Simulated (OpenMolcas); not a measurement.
**GeCNClF (SMILES N#[C][Ge]([F])[Cl]), step by step**

We compute a single-point energy (ROHF/ANO-S-VDZ), then the vertical excitations (CASSCF(3,3)/ANO-S-VDZ), then the vertical excitations (CASPT2[IPEA 0.1](3,3)/ANO-S-VDZ), then molecular dynamics (CASSCF(3,3)/ANO-S-VDZ), then a geometry optimisation (CASSCF(3,3)/ANO-S-VDZ), then the vertical excitations (CASPT2(3,3)/ANO-S-VDZ), then the vertical excitations (CASPT2[IPEA 0](3,3)/ANO-S-VDZ) of GeCNClF. 

The results are computed with OpenMolcas 26.06.

1 further run of the same task is left out (it didn't finish).

## 1. The system as given

The species is GeCNClF (5 atoms), meant as a doublet with charge 0. As SMILES, `N#[C][Ge]([F])[Cl]`. The shape is that of a PBE0-D4/def2-TZVP optimisation.

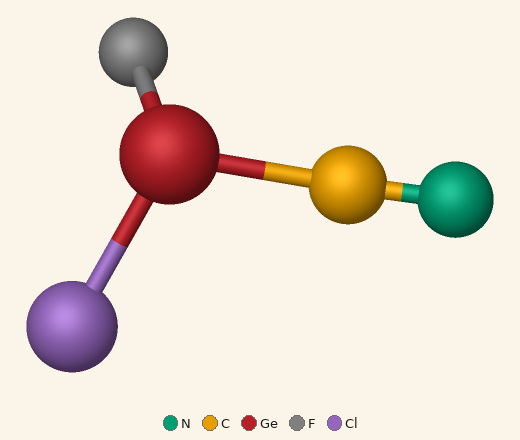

The structure, seen from a chosen angle (nitrogen teal, carbon amber, germanium red, fluorine grey, chlorine purple).

## 2. A single-point energy at ROHF/ANO-S-VDZ (scramble 0.25) (run 1)

coord.xyz reads:

```xyz
5

N      1.169800    -1.332900     1.557000
C      0.647700    -0.755000     0.707300
Ge    -0.063200     0.127200    -0.853400
F     -1.722100    -0.343000    -0.913400
Cl     0.017500     2.230100    -0.539000
```

step1.input reads:

```
* CClFGeN Hartree-Fock
&GATEWAY
Coord = coord.xyz
Basis = ANO-S-VDZ
Group = NoSym
&SEWARD
&SCF
UHF
Spin = 2
Scramble = 0.25
PrOrbitals = 1 2
&RASSCF
FileOrb = $Project.UnaOrb
Spin = 2
Nactel = 1 0 0
Inactive = 35
Ras2 = 1
OutOrbitals = Canonical
OrbListing = NoCore
```

Started as:

```bash
$ export MOLCAS_MEM=1860
$ pymolcas step1.input > step1.log
```

Log:

```text
--- Start Module: gateway ---
[...]
--- Stop Module: gateway /rc=_RC_ALL_IS_WELL_ ---
[...]
      Basis functions           62
[...]
--- Start Module: scf ---
[...]
       Convergence after  26 Iterations
[...]
::    Total SCF energy                              -2726.6029900047
[...]
      Total spin, S                                     0.5104339791
[...]
--- Stop Module: scf /rc=_RC_ALL_IS_WELL_ ---
[...]
--- Start Module: rasscf ---
[...]
      Number of active orbitals                  1
[...]
      Spin quantum number                      0.5
[...]
      Active orbitals                            1
[...]
      Number of CSFs                             1
[...]
      Number of root(s) required                 1
[...]
      Convergence after 10 iterations
[...]
      printout of CI-coefficients larger than  0.05 for root  1
      energy=   -2726.601562
      conf/sym  1     Coeff  Weight
             1  u   1.00000 1.00000
      Natural orbitals and occupation numbers for root  1
      sym 1:   1.000000
      ************************************************************************************************************************
      *                                                    Final results                                                     *
[...]
::    RASSCF root number  1 Total energy:  -2726.60156194
[...]
      Total electronic charge=   71.000000
      Total            charge=   -0.000000
[...]
      Dipole Moment (debye):
      Origin of the operator (angstrom)=   -0.0820    0.3453   -0.4483
                   X=  1.6498E+00               Y= -7.6342E-03               Z= -2.9132E+00           Total=  3.3479E+00
      Quadrupole Moment (debye*angstrom):
[...]
--- Stop Module: rasscf /rc=_RC_ALL_IS_WELL_ ---
[...]
```

Wall time 8.1 s (1 thread of Intel Xeon 6975P-C (Granite Rapids), shared host); peak memory 0.39 GiB.

## 3. The excited states at CASSCF(3,3)/ANO-S-VDZ (5 states averaged) (run 2)

coord.xyz is that of step 2.

step2.inp reads:

```
* CClFGeN CASSCF

&gateway
 coord
 coord.xyz
 basis
 ANO-S-VDZ
 group
 NoSym

&seward

&rasscf
 fileorb
 $CurrDir/step1.RasOrb
 spin
 2
 nactel
 3 0 0
 inactive
 34
 ras2
 3
 ciroot
 5 5 1
 orblisting
 NoCore
```

Started as:

```bash
$ export MOLCAS_MEM=1860
$ pymolcas step2.inp > step2.log
```

Log:

```text
--- Start Module: gateway ---
[...]
--- Stop Module: gateway /rc=_RC_ALL_IS_WELL_ ---
--- Start Module: seward ---
[...]
      Basis functions           62
--- Stop Module: seward /rc=_RC_ALL_IS_WELL_ ---
[...]
--- Start Module: rasscf ---
[...]
      Number of active orbitals                  3
[...]
      Spin quantum number                      0.5
[...]
      Active orbitals                            3
[...]
      Number of CSFs                             8
[...]
      Number of root(s) required                 5
[...]
      Convergence after 31 iterations
[...]
      printout of CI-coefficients larger than  0.05 for root  1
      energy=   -2726.582466
      conf/sym  111     Coeff  Weight
             1  2u0   0.98263 0.96556
             3  20u  -0.18456 0.03406
[...]
      Natural orbitals and occupation numbers for root  1
      sym 1:   1.999649   1.000029   0.000322
      Natural orbitals and occupation numbers for root  2
      sym 1:   1.000074   1.988047   0.011879
      Natural orbitals and occupation numbers for root  3
      sym 1:   1.979319   0.021091   0.999590
      Natural orbitals and occupation numbers for root  4
      sym 1:   1.321695   0.680328   0.997978
      Natural orbitals and occupation numbers for root  5
      sym 1:   0.934585   1.000862   1.064553
      ************************************************************************************************************************
      *                                                    Final results                                                     *
[...]
::    RASSCF root number  1 Total energy:  -2726.58246607
::    RASSCF root number  2 Total energy:  -2726.44391677
::    RASSCF root number  3 Total energy:  -2726.32939898
::    RASSCF root number  4 Total energy:  -2726.30941122
::    RASSCF root number  5 Total energy:  -2726.26945211
[...]
      Total electronic charge=   71.000000
      Total            charge=   -0.000000
[...]
      Dipole Moment (debye):
      Origin of the operator (angstrom)=   -0.0820    0.3453   -0.4483
                   X=  1.0134E+00               Y=  7.1233E+00               Z= -3.2549E+00           Total=  7.8970E+00
      Quadrupole Moment (debye*angstrom):
[...]
--- Stop Module: rasscf /rc=_RC_ALL_IS_WELL_ ---
[...]
```

Run time: 7.8 s. Hardware: 1 thread of Intel Xeon 6975P-C (Granite Rapids), shared host; peak memory 0.39 GiB.

The roots found:

| excited state | energy (eV) |
| --- | --- |
| 1 | 3.770 |
| 2 | 6.886 |
| 3 | 7.430 |
| 4 | 8.518 |

## 4. The excited states at CASPT2[IPEA 0.1](3,3)/ANO-S-VDZ (ipea shift 0.1 Eh, pt2 variant MS, 5 states averaged) (run 3)

coord.xyz is that of step 3.

step3.inp reads:

```
&gateway
coord
coord.xyz
basis
ANO-S-VDZ
group
NoSym
&seward
&rasscf
fileorb
$CurrDir/step2.RasOrb
spin
2
nactel
3 0 0
inactive
34
ras2
3
ciroot
5 5 1
orblisting
NoCore
&caspt2
multistate
all
ipea
0.1
imaginary
0.1
&rassi
nrofjobiphs
1 all
iphnames
JOBMIX
ejob
```

Started as:

```bash
$ export MOLCAS_MEM=1860
$ pymolcas step3.inp > step3.log
```

Log, shortened:

```text
--- Start Module: gateway ---
[...]
      Basis functions           62
[...]
      Number of active orbitals                  3
[...]
      Spin quantum number                      0.5
[...]
      Active orbitals                            3
[...]
      Number of CSFs                             8
[...]
      Number of root(s) required                 5
[...]
      Convergence after  4 iterations
[...]
      printout of CI-coefficients larger than  0.05 for root  1
      energy=   -2726.582466
      conf/sym  111     Coeff  Weight
             1  2u0   0.98263 0.96556
             3  20u  -0.18456 0.03406
[...]
      Natural orbitals and occupation numbers for root  1
      sym 1:   1.999649   1.000029   0.000322
      Natural orbitals and occupation numbers for root  2
      sym 1:   1.000074   1.988047   0.011879
      Natural orbitals and occupation numbers for root  3
      sym 1:   1.979314   0.021096   0.999590
      Natural orbitals and occupation numbers for root  4
      sym 1:   1.321739   0.680283   0.997978
      Natural orbitals and occupation numbers for root  5
      sym 1:   0.934596   1.000860   1.064544
      ************************************************************************************************************************
      *                                                    Final results                                                     *
[...]
::    RASSCF root number  1 Total energy:  -2726.58246638
::    RASSCF root number  2 Total energy:  -2726.44391598
[...]
      Total electronic charge=   71.000000
      Total            charge=   -0.000000
[...]
::    RASSI State    2     Total energy:   -2726.85886801270772
::    RASSI State    3     Total energy:   -2726.79064743408162
::    RASSI State    4     Total energy:   -2726.73474882716073
::    RASSI State    5     Total energy:   -2726.70655770874237
[...]
  SPIN-FREE ENERGIES:
  (Shifted by EMIN (a.u.) =      -2727.0102051451)
 SF State       Relative EMIN(au)   Rel lowest level(eV)    D:o, cm**(-1)
     1             0.0000000000        0.0000000000              0.0000
     2             0.1513371324        4.1180931641          33214.6614
     3             0.2195577111        5.9744696790          48187.3477
     4             0.2754563180        7.4955482626          60455.6738
     5             0.3036474364        8.2626676746          66642.9092
[...]
--- Stop Module: rassi /rc=_RC_ALL_IS_WELL_ ---
[...]
```

Wall time 6.9 s (1 thread of Intel Xeon 6975P-C (Granite Rapids), shared host); peak memory 0.4 GiB.

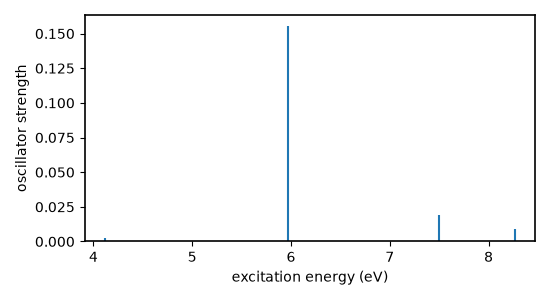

Vertical excitations as sticks.

The roots found:

| excited state | energy (eV) | strength |
| --- | --- | --- |
| 1 | 4.118 | 0.0023 |
| 2 | 5.974 | 0.1556 |
| 3 | 7.496 | 0.0192 |
| 4 | 8.263 | 0.0091 |

## 5. Molecular dynamics at CASSCF(3,3)/ANO-S-VDZ (root 5, 5 states averaged, time step au 10) (run 4)

step4.inp reads:

```
&GATEWAY
 COORD
 5
 angstrom
 N        1.169800      -1.332900       1.557000
 C        0.647700      -0.755000       0.707300
 Ge      -0.063200       0.127200      -0.853400
 F       -1.722100      -0.343000      -0.913400
 Cl       0.017500       2.230100      -0.539000
 BASIS
 ANO-S-VDZ
 GROUP
 NoSym
>>> COPY $CurrDir/step2.RasOrb $Project.RasOrb
>>> EXPORT MOLCAS_MAXITER=10
>>> Do While

&SEWARD

&RASSCF
 FILEORB
 $Project.RasOrb
 SPIN
 2
 NACTEL
 3 0 0
 INACTIVE
 34
 RAS2
 3
 CIROOT
 5 5 1
 RLXROOT
 5
 ORBLISTING
 Nothing

&ALASKA

&DYNAMIX
 VELVER
 DT
 10
 VELO
 0
 THER
 0
>>> EndDo
```

Started as:

```bash
$ export MOLCAS_MEM=1860
$ pymolcas step4.inp > step4.log
```

Log, shortened:

```text
--- Start Module: gateway ---
[...]
--- Stop Module: gateway /rc=_RC_ALL_IS_WELL_ ---
[...]
      Basis functions           62
[...]
      Number of active orbitals                  3
[...]
      Spin quantum number                      0.5
[...]
      Active orbitals                            3
[...]
      Number of CSFs                             8
[...]
      Number of root(s) required                 5
[...]
      Convergence after  4 iterations
[...]
      printout of CI-coefficients larger than  0.05 for root  1
      energy=   -2726.582466
      conf/sym  111     Coeff  Weight
             1  2u0   0.98263 0.96556
             3  20u  -0.18456 0.03406
[...]
      Natural orbitals and occupation numbers for root  1
      sym 1:   1.999649   1.000029   0.000322
      Natural orbitals and occupation numbers for root  2
      sym 1:   1.000074   1.988047   0.011879
      Natural orbitals and occupation numbers for root  3
      sym 1:   1.979314   0.021096   0.999590
      Natural orbitals and occupation numbers for root  4
      sym 1:   1.321739   0.680283   0.997978
      Natural orbitals and occupation numbers for root  5
      sym 1:   0.934596   1.000860   1.064544
      ************************************************************************************************************************
      *                                                    Final results                                                     *
[...]
::    RASSCF root number  1 Total energy:  -2726.58246638
::    RASSCF root number  2 Total energy:  -2726.44391598
::    RASSCF root number  3 Total energy:  -2726.32939847
::    RASSCF root number  4 Total energy:  -2726.30941181
::    RASSCF root number  5 Total energy:  -2726.26945252
[...]
      Total electronic charge=   71.000000
      Total            charge=   -0.000000
[...]
      Dipole Moment (debye):
      Origin of the operator (angstrom)=   -0.0820    0.3453   -0.4483
                   X=  1.0840E+00               Y=  5.4766E+00               Z= -4.0392E+00           Total=  6.8908E+00
      Quadrupole Moment (debye*angstrom):
[...]
--- Start Module: alaska ---
--- Stop Module: alaska /rc=_RC_ALL_IS_WELL_ ---
[...]
--- Start Module: dynamix ---
[...]
--- Stop Module: dynamix /rc=_RC_ALL_IS_WELL_ ---
[...]
```

Wall time 2.3 min (1 thread of Intel Xeon 6975P-C (Granite Rapids), shared host); peak memory 0.4 GiB.

Step by step:

| step | potential energy change (eV) |
| --- | --- |
| 0 | 0.0000 |
| 1 | -0.0014 |
| 2 | -0.0056 |
| 3 | -0.0126 |
| 4 | -0.0224 |
| 5 | -0.0347 |
| 6 | -0.0497 |
| 7 | -0.0670 |
| 8 | -0.0866 |
| 9 | -0.1084 |

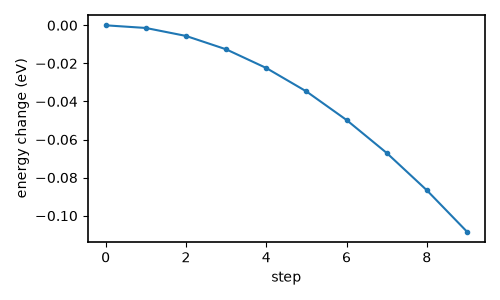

Energy along the run.

The roots found:

| excited state | energy (eV) |
| --- | --- |
| 1 | 3.770 |
| 2 | 6.886 |
| 3 | 7.430 |
| 4 | 8.518 |

(Continued in part 2 of 2.)
